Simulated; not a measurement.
# Zr/GaN/Hf, plane by plane

A film of GaN between Zr and Hf, with empty space beyond the electrodes. The atoms were relaxed with PBE.

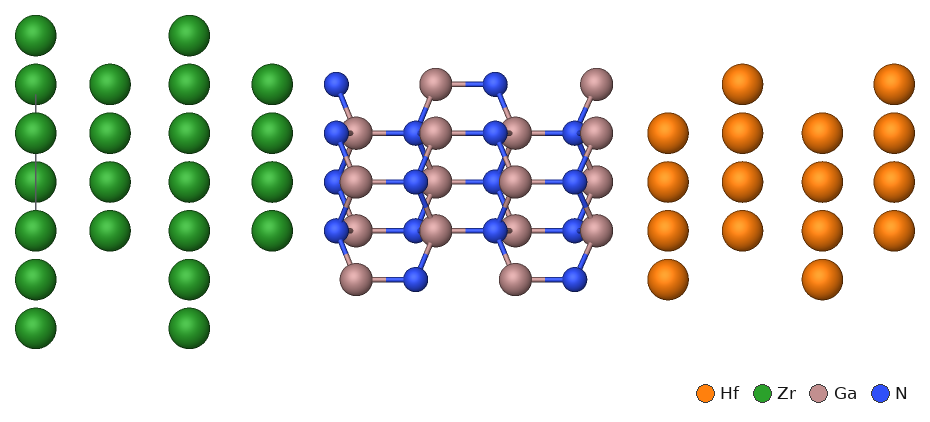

GaN has the wurtzite structure here. Left to right the picture shows four planes of Zr, eight planes that each hold Ga or N, and four planes of Hf. From its first to its last plane the GaN film measures 8.59 Å. Next to it the electrodes' nearest planes stand 2.12 Å away on the left and 2.36 Å on the right. To share one net in the plane, the materials are stretched (+) or compressed (−) along the interface: Zr by −0.3 % and Hf by +0.6 %.

| plane | atoms | distance to the next (Å) |
| --- | --- | --- |
| 1 | 1 Zr | 2.45 |
| 2 | 1 Zr | 2.61 |
| 3 | 1 Zr | 2.74 |
| 4 | 1 Zr | 2.12 |
| 5 | 1 N | 0.65 |
| 6 | 1 Ga | 1.96 |
| 7 | 1 N | 0.67 |
| 8 | 1 Ga | 1.96 |
| 9 | 1 N | 0.67 |
| 10 | 1 Ga | 1.96 |
| 11 | 1 N | 0.72 |
| 12 | 1 Ga | 2.36 |
| 13 | 1 Hf | 2.46 |
| 14 | 1 Hf | 2.64 |
| 15 | 1 Hf | 2.37 |
| 16 | 1 Hf |  |

The run (relaxation of atoms, PBE, HfZrGaN, 16 atoms, k-mesh 8×8×1, cutoff 420 eV) took 83 s on 4 threads of Arm Neoverse V1, shared host.
